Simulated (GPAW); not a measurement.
# Rh(111): dipole along the normal against field, fitted and tested on a withheld row

System: Rh(111), 7 Rh in the cell. Cell as run: a = 2.687, b = 2.687, c = 29.164 Å, angles 90.0, 90.0, 60.0°, 7 atoms. From the study “Screening of a field by a 7-layer slab of Rh(111)”.

Method: GPAW, PAW setups; slab in vacuum, relaxation; induced dipole against applied field (GPAW 26.7.0). Settings shared by all rows: cutoff 400 eV. The in-plane lattice was kept as typed, which isn't the functional's own and leaves some strain; spin-orbit coupling and temperature are left out.

Computed values, one withheld:

```csv
field (V/Å),dipole along the normal (e·Å)
-0.2,-0.1150
-0.1,-0.0576
-0.05,-0.0289
0,-0.0005
0.05,0.0285
0.1,?
0.2,0.1147
0.3,0.1721
```

Q: Choose a law, fit it, and give the withheld dipole along the normal (field = 0.1 V/Å).

**Law.** In a weak field the induced dipole is proportional to the field, so the points should lie on a straight line whose intercept is the permanent dipole. In symbols, p = c0 + c1 F, with dipole along the normal in e·Å.

**Fit.** Least squares on 7 rows: the means are 0.0285714 for F and 0.0161857 for the value; the sums about the means are Sxx = 0.179286 and Sxy = 0.102963. So c1 = Sxy/Sxx = 0.574295 and c0 = 0.0161857 − c1 × 0.0285714 = -2.2271e-4.

```
field (V/Å)  computed       fit  computed − fit
       -0.2   -0.1150  -0.11508         0.00008
       -0.1   -0.0576  -0.05765         0.00005
      -0.05   -0.0289  -0.02894         0.00004
          0   -0.0005  -0.00022        -0.00028
       0.05    0.0285   0.02849         0.00001
        0.2    0.1147   0.11464         0.00006
        0.3    0.1721   0.17207         0.00003
```

The slope, 0.574 e Å²/V, is the response of the cell; times 14.40 eV Å it is a polarisability volume α of 8.27 Å³. Over the cell's area of 6.253 Å², 4πα/A = 16.6 Å, which in a slab model is d (1 − 1/ε).

**Prediction.** At field = 0.1 V/Å the law predicts 0.05721 e·Å. The computed value is 0.0573 e·Å, 0.00009 above the prediction (0.2 % of it). The row lies between fitted rows, so this is an interpolation. The miss is about equal to the rms residual of the fit, 0.00012.

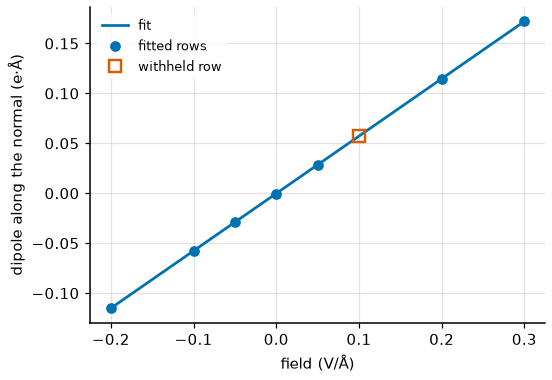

The rows, the fitted law and the withheld row.

Measured cost of this study's runs, whether or not they are used above (GPAW, whole script, PBE, Rh, 7 atoms, k-mesh 13×13, cutoff 400 eV): 8 runs, 5.7 to 22 min each, on 1 thread of Intel Xeon 6975P-C (Granite Rapids), shared host.

[Logs are printed without paths, hosts, clocks, repeated set-up lines and the standing remarks that a program may print on its own settings, such as how far it seeks lower states.]

[Hosts, paths, dates, database ids (printed as entryN), source tags and the programs' standing remarks are cut or masked in the printed files.]
